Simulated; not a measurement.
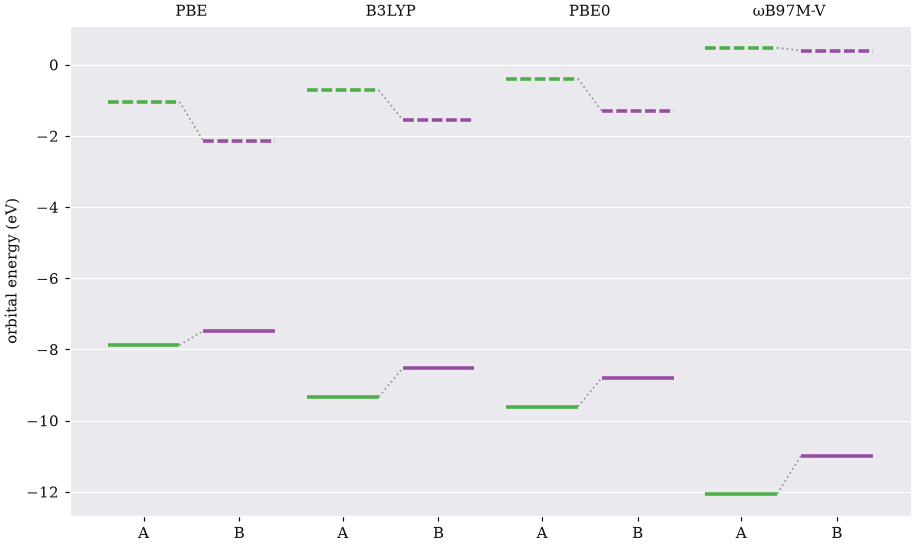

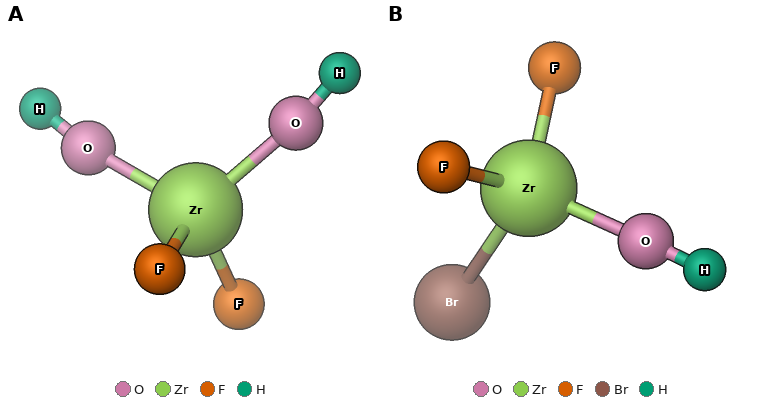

One change: A, ZrH₂O₂F₂ (SMILES [OH][Zr]([OH])([F])[F]), becomes B, ZrHOBrF₂ (SMILES [OH][Zr]([F])([F])[Br]). OH on Zr is replaced by Br. HOMO (solid) and LUMO (dashed) computed in def2-TZVPP at PBE0-D4/def2-TZVP geometries, both minima by their frequencies, gas phase. Empty levels above zero depend strongly on the basis.

### What does the change do to HOMO and LUMO?

PBE: the HOMO rises by 0.40 eV, the LUMO falls by 1.10 eV, and the separation goes from 6.84 to 5.34 eV. B3LYP: the HOMO rises by 0.81 eV, the LUMO falls by 0.83 eV, and the separation goes from 8.62 to 6.98 eV. PBE0: the HOMO rises by 0.81 eV, the LUMO falls by 0.92 eV, and the separation goes from 9.22 to 7.49 eV. ωB97M-V: the HOMO rises by 1.07 eV, the LUMO falls by 0.08 eV, and the separation goes from 12.53 to 11.39 eV.

### Do the functionals agree on the effect?

They agree on the direction for both levels; the HOMO shift lies between 0.40 and 1.07 eV and the LUMO shift between −1.10 and −0.08 eV, while the separations themselves differ by up to 6.0 eV between functionals.

Known limits of this run: core potentials past krypton.
